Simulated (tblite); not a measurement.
# Run report: C₄H₈AlClO, geometry relaxation

C₄H₈AlClO, computed with GFN2-xTB geometry optimisation, gas phase (tblite 0.8.0).

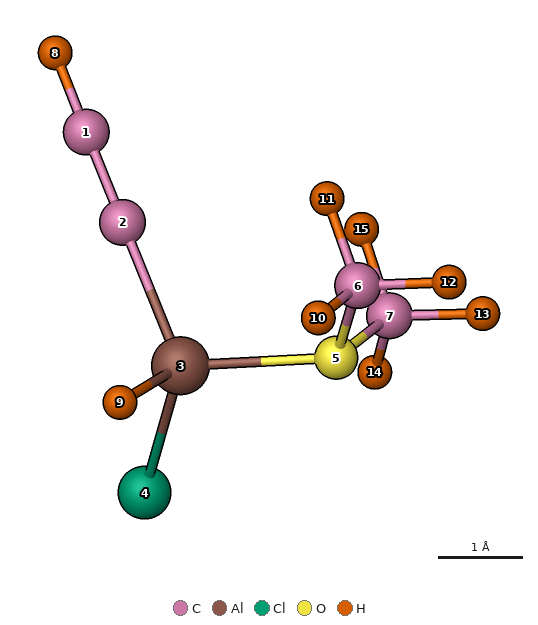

Figure 1. The structure as given in the input (ball-and-stick view, seen at a tilt; atoms are numbered from 1 in the order of the input). Sticks mark near contacts.

## The input
```
{"job": {"xc": "GFN2-xTB", "basis": "xTB", "kind": "relax"}, "charge": 0, "multiplicity": 1}
C      2.979700     0.535900     0.405800
C      2.017600     0.196900    -0.260400
Al     0.497900    -0.369600    -1.301600
Cl     0.787600    -2.438200    -2.002600
O     -1.088200    -0.255500    -0.285100
C     -1.349100     1.102400     0.029400
C     -0.941500    -0.994300     0.903400
H      3.810200     0.847800     0.988400
H      0.368300     0.583500    -2.579300
H     -1.493500     1.700700    -0.890000
H     -0.529400     1.561700     0.633900
H     -2.300100     1.188100     0.602600
H     -1.892700    -0.971300     1.503300
H     -0.752800    -2.070900     0.675900
H     -0.118700    -0.609000     1.554500
```

The first line tells a small driver script what to run in tblite; the rest is the geometry in Å.

Run as:
```bash
OMP_NUM_THREADS=1 python <driver script> task.json out
```

## Output
```
step      E/eV     max force
  0    -607.35092    3.067
  1    -607.56783    2.578
  2    -607.61628    4.652
  3    -607.81503    0.749
  4    -607.84334    0.603
  5    -607.88966    0.399
  6    -607.90630    0.318
  7    -607.91961    0.259
  8    -607.92659    0.302
  9    -607.93516    0.289
 10    -607.94318    0.243
 11    -607.95164    0.273
 12    -607.95948    0.270
 13    -607.96737    0.272
 14    -607.97498    0.305
 15    -607.98139    0.214
 16    -607.98526    0.165
 17    -607.98738    0.116
 18    -607.98917    0.144
 19    -607.99151    0.173
 20    -607.99468    0.184
 21    -607.99852    0.234
 22    -608.00260    0.241
 23    -608.00635    0.195
 24    -608.00913    0.139
 25    -608.01095    0.115
 26    -608.01231    0.091
 27    -608.01360    0.087
 28    -608.01540    0.134
 29    -608.01813    0.203
 30    -608.02160    0.219
 31    -608.02478    0.146
 32    -608.02707    0.130
 33    -608.02879    0.141
 34    -608.03078    0.207
 35    -608.03301    0.239
 36    -608.03521    0.177
 37    -608.03700    0.098
 38    -608.03807    0.125
 39    -608.03969    0.139
 40    -608.04142    0.126
 41    -608.04283    0.089
 42    -608.04371    0.086
 43    -608.04440    0.066
 44    -608.04508    0.086
 45    -608.04592    0.130
 46    -608.04709    0.157
 47    -608.04874    0.119
 48    -608.05023    0.081
 49    -608.05093    0.087
 50    -608.05152    0.074
 51    -608.05223    0.066
 52    -608.05310    0.087
 53    -608.05378    0.068
 54    -608.05409    0.043
 55    -608.05423    0.026
 56    -608.05434    0.026
 57    -608.05455    0.028
 58    -608.05472    0.030
 59    -608.05496    0.042
 60    -608.05530    0.051
 61    -608.05579    0.056
 62    -608.05632    0.057
 63    -608.05683    0.055
 64    -608.05740    0.056
 65    -608.05816    0.078
 66    -608.05901    0.092
 67    -608.05977    0.108
 68    -608.06064    0.123
 69    -608.06174    0.250
 70    -608.06278    0.107
 71    -608.06417    0.089
 72    -608.06523    0.104
 73    -608.06572    0.136
 74    -608.06662    0.081
 75    -608.06765    0.089
 76    -608.06840    0.080
 77    -608.06869    0.061
 78    -608.06900    0.056
 79    -608.06925    0.047
 80    -608.06948    0.071
 81    -608.06963    0.043
 82    -608.06973    0.023
 83    -608.06983    0.023
 84    -608.06992    0.036
 85    -608.06999    0.022
 86    -608.07003    0.017
 87    -608.07007    0.016
 88    -608.07012    0.019
 89    -608.07020    0.025
 90    -608.07032    0.032
 91    -608.07046    0.050
 92    -608.07060    0.055
 93    -608.07077    0.059
 94    -608.07096    0.054
 95    -608.07116    0.040
 96    -608.07133    0.035
 97    -608.07148    0.030
 98    -608.07165    0.025
 99    -608.07183    0.030
100    -608.07199    0.031
101    -608.07213    0.030
102    -608.07226    0.031
103    -608.07244    0.035
104    -608.07268    0.069
105    -608.07296    0.051
106    -608.07336    0.097
107    -608.07388    0.075
108    -608.07474    0.083
109    -608.07534    0.096
110    -608.07601    0.093
111    -608.07663    0.058
112    -608.07702    0.063
113    -608.07747    0.068
114    -608.07804    0.076
115    -608.07888    0.074
116    -608.07959    0.110
117    -608.08085    0.135
118    -608.08234    0.231
119    -608.08420    0.245
120    -608.08658    0.195
121    -608.08774    0.095
122    -608.08894    0.105
123    -608.09003    0.153
124    -608.09092    0.134
125    -608.09145    0.059
126    -608.09197    0.064
127    -608.09241    0.067
128    -608.09326    0.097
129    -608.09391    0.090
130    -608.09469    0.059
131    -608.09515    0.063
132    -608.09562    0.065
133    -608.09606    0.056
134    -608.09665    0.053
135    -608.09722    0.070
136    -608.09794    0.085
137    -608.09863    0.094
138    -608.09937    0.086
139    -608.09999    0.079
140    -608.10068    0.074
141    -608.10116    0.060
142    -608.10164    0.070
143    -608.10207    0.053
144    -608.10238    0.045
145    -608.10255    0.035
146    -608.10267    0.026
147    -608.10279    0.026
148    -608.10296    0.045
149    -608.10316    0.052
150    -608.10338    0.041
151    -608.10357    0.031
152    -608.10373    0.030
153    -608.10388    0.034
154    -608.10402    0.040
155    -608.10413    0.028
156    -608.10418    0.017
157    -608.10420    0.011
158    -608.10422    0.014
159    -608.10424    0.008
160    -608.10425    0.006
161    -608.10425    0.004
162    -608.10426    0.004
163    -608.10426    0.004
164    -608.10426    0.003
```

## Trajectory as extended XYZ (Å, eV, eV/Å), 7 of the 12 frames kept, from step=0 to step=164
```
15
Properties=species:S:1:pos:R:3:forces:R:3 step=0 energy=-607.35092
C     2.9797    0.5359    0.4058   -0.5550  -0.1450  -0.2680
C     2.0176    0.1969   -0.2604    0.7120   0.4230   1.2900
Al    0.4979   -0.3696   -1.3016    1.1200  -1.5160  -2.4190
Cl    0.7876   -2.4382   -2.0026   -0.4640   1.3240   0.6480
O    -1.0882   -0.2555   -0.2851    0.2080   0.6440   0.4310
C    -1.3491    1.1024    0.0294   -0.5390   0.8460   0.2270
C    -0.9415   -0.9943    0.9034   -0.4700  -0.9490   1.2200
H     3.8102    0.8478    0.9884   -0.0910  -0.0780  -0.2110
H     0.3683    0.5835   -2.5793   -0.5470  -0.2010   0.5620
H    -1.4935    1.7007   -0.8900    0.3290  -0.4940   0.2340
H    -0.5294    1.5617    0.6339   -0.4200  -0.3510  -0.4400
H    -2.3001    1.1881    0.6026    0.4480  -0.1770  -0.1680
H    -1.8927   -0.9713    1.5033    0.5760   0.1320  -0.4690
H    -0.7528   -2.0709    0.6759    0.0840   0.7590  -0.1400
H    -0.1187   -0.6090    1.5545   -0.3900  -0.2190  -0.4970
15
Properties=species:S:1:pos:R:3:forces:R:3 step=29 energy=-608.01813
C     2.9708    0.5534    0.4304   -0.0010  -0.0090  -0.0090
C     2.1036    0.1856   -0.3302   -0.0120   0.0050   0.0490
Al    0.6233   -0.4330   -1.4699   -0.0550   0.1010  -0.1670
Cl    0.5356   -2.4195   -1.9454   -0.0010  -0.0260   0.0020
O    -0.7983   -0.1542   -0.1651   -0.0070  -0.0440  -0.1480
C    -1.2905    1.1507    0.0424   -0.0110   0.0160   0.0150
C    -0.8951   -1.0131    0.9493   -0.0120  -0.0280   0.0520
H     3.7375    0.8776    1.0814   -0.0110  -0.0010  -0.0340
H    -0.0017    0.5407   -2.5152    0.0720  -0.0800   0.0460
H    -1.2960    1.6328   -0.9342    0.0650   0.0310   0.0450
H    -0.6413    1.7076    0.7200    0.0070   0.0300   0.0520
H    -2.3074    1.1267    0.4401   -0.0390  -0.0570   0.0120
H    -1.9137   -1.0276    1.3437   -0.0620   0.0280  -0.0240
H    -0.6299   -2.0101    0.5957    0.0510   0.0240   0.0440
H    -0.2013   -0.7097    1.7351    0.0170   0.0110   0.0670
15
Properties=species:S:1:pos:R:3:forces:R:3 step=59 energy=-608.05496
C     2.9714    0.5553    0.3451    0.0090   0.0110   0.0040
C     2.1121    0.1725   -0.4160   -0.0090   0.0010  -0.0200
Al    0.5993   -0.4480   -1.5108    0.0060  -0.0300   0.0100
Cl    0.4652   -2.4453   -1.9426    0.0090   0.0140   0.0100
O    -0.7386   -0.1400   -0.1280    0.0190   0.0120  -0.0130
C    -1.2557    1.1543    0.0839    0.0000  -0.0060   0.0150
C    -0.9022   -1.0049    0.9765   -0.0050   0.0260  -0.0330
H     3.7293    0.8965    0.9959    0.0300   0.0010  -0.0110
H    -0.0424    0.4993   -2.5531    0.0090   0.0170  -0.0020
H    -1.0030    1.7392   -0.7989   -0.0070  -0.0210   0.0010
H    -0.7970    1.6135    0.9628    0.0150   0.0100   0.0170
H    -2.3408    1.1213    0.2121   -0.0280  -0.0110  -0.0080
H    -1.9644   -1.1724    1.1773   -0.0070  -0.0040   0.0090
H    -0.4201   -1.9453    0.7102   -0.0210   0.0060   0.0200
H    -0.4176   -0.5881    1.8638   -0.0180  -0.0250   0.0000
15
Properties=species:S:1:pos:R:3:forces:R:3 step=89 energy=-608.07020
C     3.1959    0.6083    0.1862    0.0120   0.0060   0.0030
C     2.2060    0.2292   -0.3977    0.0060   0.0070   0.0060
Al    0.6544   -0.4184   -1.4130   -0.0140   0.0140   0.0050
Cl    0.5358   -2.4199   -1.8262    0.0090  -0.0210   0.0080
O    -0.7091   -0.1340   -0.0533   -0.0100  -0.0110   0.0100
C    -1.2843    1.1427    0.1176    0.0120  -0.0190   0.0110
C    -1.0430   -1.0401    0.9781   -0.0050   0.0100  -0.0060
H     4.0569    0.9469    0.6963   -0.0200  -0.0040  -0.0090
H     0.0132    0.5167   -2.4692   -0.0040   0.0020  -0.0070
H    -0.9318    1.7551   -0.7100    0.0050  -0.0020  -0.0070
H    -0.9620    1.5874    1.0624    0.0070   0.0070   0.0140
H    -2.3759    1.0795    0.0942    0.0000   0.0030  -0.0040
H    -2.1232   -1.2137    1.0027    0.0020   0.0070  -0.0070
H    -0.5255   -1.9738    0.7624    0.0000   0.0040  -0.0150
H    -0.7119   -0.6580    1.9477    0.0020  -0.0030  -0.0010
15
Properties=species:S:1:pos:R:3:forces:R:3 step=104 energy=-608.07268
C     3.2326    0.6518    0.1328    0.0380   0.0180   0.0240
C     2.2066    0.2991   -0.4021   -0.0550  -0.0110  -0.0400
Al    0.6592   -0.4079   -1.3829    0.0100  -0.0290   0.0010
Cl    0.6201   -2.4323   -1.7025    0.0070  -0.0010  -0.0250
O    -0.7091   -0.1389   -0.0387    0.0050   0.0230  -0.0040
C    -1.2589    1.1469    0.1451   -0.0030   0.0210   0.0070
C    -1.1028   -1.0631    0.9525   -0.0030  -0.0180   0.0170
H     4.1191    0.9733    0.6065    0.0110   0.0190   0.0120
H    -0.0118    0.4648   -2.4724   -0.0060   0.0050  -0.0050
H    -0.8676    1.7681   -0.6590   -0.0050  -0.0080   0.0040
H    -0.9568    1.5667    1.1087    0.0170  -0.0210  -0.0060
H    -2.3515    1.1105    0.0899    0.0260   0.0040  -0.0160
H    -2.1874   -1.2007    0.9367   -0.0260   0.0020   0.0210
H    -0.6098   -2.0056    0.7209    0.0010  -0.0170  -0.0120
H    -0.7864   -0.7249    1.9424   -0.0170   0.0130   0.0200
15
Properties=species:S:1:pos:R:3:forces:R:3 step=134 energy=-608.09665
C     3.1478    0.9310   -0.0108    0.0170   0.0060  -0.0080
C     2.1354    0.4837   -0.4995   -0.0230  -0.0460   0.0070
Al    0.6481   -0.4743   -1.3535   -0.0060   0.0010  -0.0070
Cl    0.8230   -2.5005   -1.5672   -0.0120  -0.0330  -0.0030
O    -0.6646   -0.2532    0.0384    0.0260   0.0130  -0.0390
C    -0.9801    1.1045    0.2519    0.0050   0.0190  -0.0080
C    -1.3363   -1.1369    0.9086    0.0110  -0.0020   0.0200
H     4.0226    1.3402    0.4132    0.0230   0.0440   0.0190
H    -0.1519    0.2623   -2.4608    0.0000  -0.0120  -0.0060
H    -0.3705    1.6677   -0.4533    0.0040   0.0310   0.0100
H    -0.7316    1.4036    1.2731    0.0050   0.0060   0.0050
H    -2.0385    1.2937    0.0563   -0.0170  -0.0030   0.0170
H    -2.4178   -1.0638    0.7682   -0.0380  -0.0150  -0.0090
H    -0.9992   -2.1435    0.6640   -0.0050   0.0240   0.0030
H    -1.0907   -0.9063    1.9496    0.0100  -0.0330  -0.0010
15
Properties=species:S:1:pos:R:3:forces:R:3 step=164 energy=-608.10426
C     3.1091    1.0188   -0.0423    0.0000   0.0000   0.0010
C     2.1507    0.4316   -0.4907    0.0000   0.0010  -0.0010
Al    0.6650   -0.5395   -1.3368   -0.0020   0.0000  -0.0020
Cl    0.7758   -2.5750   -1.5182    0.0000  -0.0010   0.0000
O    -0.6565   -0.2587    0.0380    0.0000  -0.0010   0.0010
C    -0.9126    1.1043    0.2977    0.0010  -0.0010   0.0000
C    -1.3833   -1.1412    0.8665   -0.0010   0.0000   0.0000
H     3.9388    1.5365    0.3560    0.0010   0.0000   0.0000
H    -0.1052    0.1958   -2.4657    0.0010   0.0000   0.0010
H    -0.2923    1.6683   -0.3975    0.0000   0.0010  -0.0010
H    -0.6357    1.3608    1.3235    0.0000   0.0010   0.0010
H    -1.9668    1.3396    0.1294   -0.0010   0.0000   0.0000
H    -2.4593   -1.0041    0.7236   -0.0010   0.0000  -0.0010
H    -1.1005   -2.1519    0.5765    0.0010   0.0000   0.0000
H    -1.1317   -0.9772    1.9182    0.0010   0.0010   0.0000
```

## Key numbers

| quantity | value |
| --- | --- |
| outcome | converged |
| total energy | −608.1043 eV |
| hardware | 1 CPU thread, shared host |
| wall time | 1.5 s |
| peak memory | 0.18 GiB |

Hardware: one thread of Intel Xeon at 2.8 GHz. The machine was shared with other jobs.
